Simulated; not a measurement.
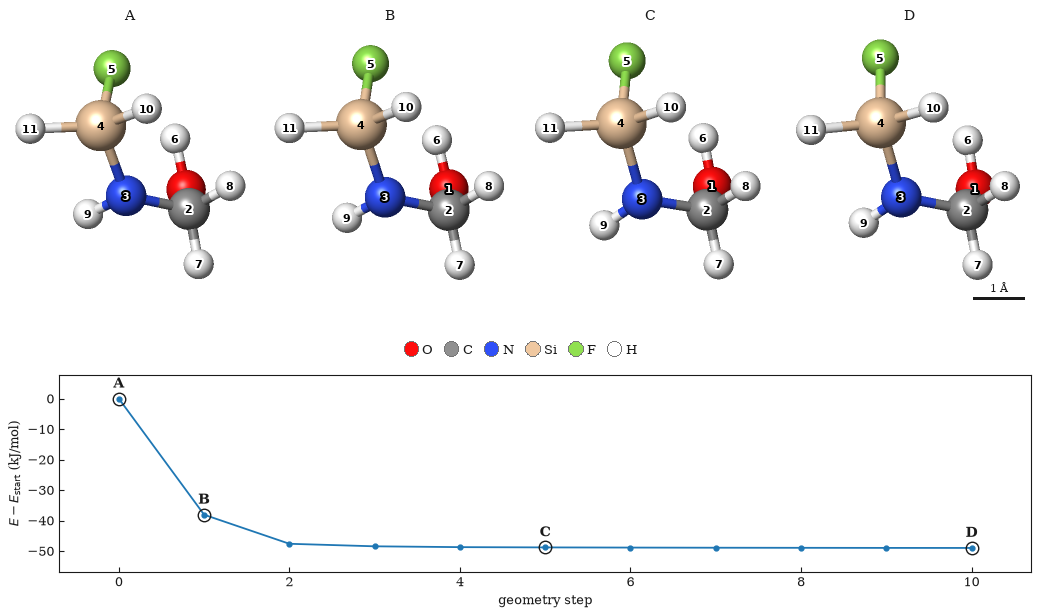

Frames of a relaxation of CH₆FNOSi (coarse preliminary run), marked on the history of the run. Style: ball-and-stick. Shown from a free direction.

The start comes from a force field.

Level of theory: RKS PBE-D4/def2-SVP.

Input file:
```yaml
crystal:
  periodic: [false, false, false]
  atoms:
    - {symbol: O, position_ang: [-1.067800, -0.795800, 1.426000]}
    - {symbol: C, position_ang: [0.103500, -1.040900, 0.777200]}
    - {symbol: N, position_ang: [0.657400, 0.183300, 0.277300]}
    - {symbol: Si, position_ang: [0.363500, 0.941000, -1.175900]}
    - {symbol: F, position_ang: [-1.302900, 1.074700, -1.156000]}
    - {symbol: H, position_ang: [-1.692600, -0.351600, 0.729100]}
    - {symbol: H, position_ang: [0.796100, -1.482200, 1.530800]}
    - {symbol: H, position_ang: [-0.009600, -1.774300, -0.009800]}
    - {symbol: H, position_ang: [0.599700, 0.883300, 1.077800]}
    - {symbol: H, position_ang: [0.691900, 0.046600, -2.263500]}
    - {symbol: H, position_ang: [0.926300, 2.259000, -1.192300]}
basis:
  gaussian: {orbitals: def2-SVP}
hamiltonian: {xc: pbe, dispersion: d4}
relax: {f_tol: 0.03, max_steps: 200}
```

Launched with:
```bash
dft run in.yaml --threads 4 --pin off --events-out ev --progress --plain --max-ram 10444MiB
```

Q: What happens along the run?

A: After 10 geometry steps the energy has fallen by 49.0 kJ/mol. Largest force component: 3.1 eV/Å at the start, 0.019 eV/Å at the end. The forces were under the threshold at step 6 (counted from 0), but the run went on from there. F5 moves most after the best rigid fit: 0.33 Å. By element the largest moves are F 0.33 Å, H 0.27 Å, O 0.19 Å, N 0.15 Å, Si 0.09 Å, C 0.04 Å. Some distances before and after: N3–Si4 1.665 → 1.730 Å, Si4–H11 1.433 → 1.497 Å, O1–H6 1.036 → 0.977 Å, Si4–H10 1.446 → 1.498 Å. Among the angles between lasting bonds that change: N3–Si4–F5 101.7° → 112.5°, Si4–N3–H9 110.3° → 117.7°, C2–N3–H9 106.2° → 113.0°. Cost: 15 s on 4 threads of Arm Neoverse V1, on a shared host. From step 0 to 1: F5 moves most (0.11 Å), energy −38.1 kJ/mol. From step 1 to 5: H9 moves most (0.18 Å), energy −10.7 kJ/mol. From step 5 to 10: F5 moves most (0.16 Å), energy −0.18 kJ/mol.
